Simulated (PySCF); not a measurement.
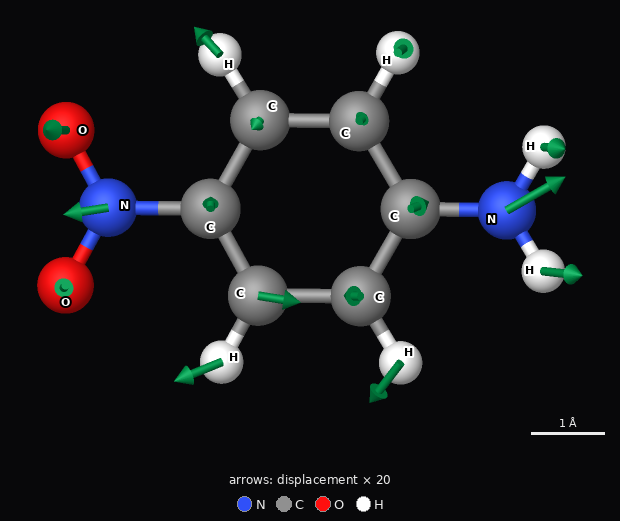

A relaxation of C$_{6}$H$_{6}$N$_{2}$O$_{2}$. The starting structure is drawn; green arrows show the displacements, magnified 20 times. The two geometries are superimposed by the best rigid fit.

A ball-and-stick model, seen face on.

The start comes from GFN2-xTB. Its atoms were then displaced at random by about 0.01 Å.

Level of theory: PySCF 2.14.0, density-fitted response routines, PBE0-D3(BJ)/def2-SVP geometry optimisation, gas phase. 

### What did the optimiser do to the structure, and how much energy did it gain?

After 17 geometry steps the energy has fallen by 0.206 eV. The atom that moves furthest after the best rigid fit is an N atom (0.048 Å). Largest moves by element: N 0.048 Å, H 0.041 Å, O 0.039 Å, C 0.030 Å. Among the contacts that change: C–C 1.426 → 1.383 Å, C–H 1.052 → 1.090 Å, C–N 1.423 → 1.453 Å, H–N 1.038 → 1.009 Å. Bond angles that change, for instance: C–C–H 122.3° → 118.9°, C–C–H 118.8° → 121.6°, C–N–H 121.9° → 119.8°.

Timing: the PBE0-D3(BJ)/def2-SVP geometry optimisation behind this (16 atoms in its input) took 4.4 min on one thread of Arm Neoverse V1, with a peak memory of 0.76 GiB. The host was shared with other jobs, which can slow a run.
